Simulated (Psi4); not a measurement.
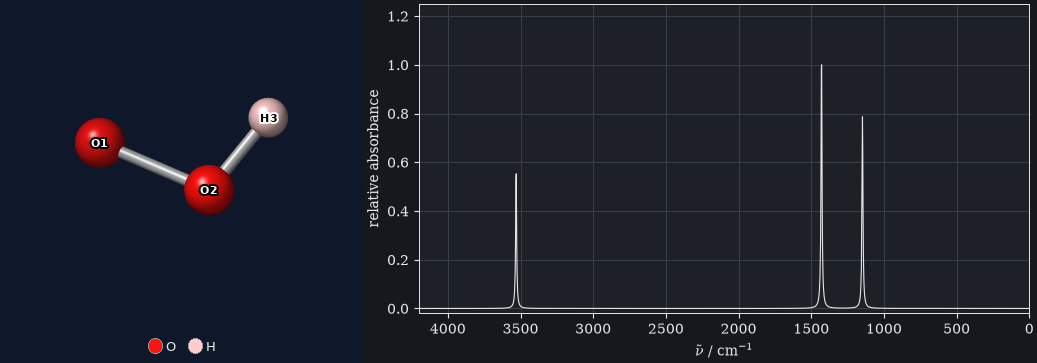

Infrared spectrum of HO₂ (hydroperoxy), SMILES [O]O, doublet. Unscaled harmonic wavenumbers and double-harmonic intensities, r2SCAN/cc-pVDZ with Psi4, at a geometry relaxed at this level, isolated molecule. Lorentzian lines of 8 cm⁻¹ full width. Close modes add up in the curve.

List the modes.

```tsv
cm⁻¹	km/mol
1147.7	24.9
1429.6	33.3
3530.3	18.0
```

Caveats: double-zeta basis.

Timing: the Psi4 run behind this (3 atoms in its input) took 52 s (wall time) on one thread of AMD EPYC 9B14 (Zen 4). Command: `psi4 -n 1 job.in job.out`. The host was shared with other jobs, which can slow a run.
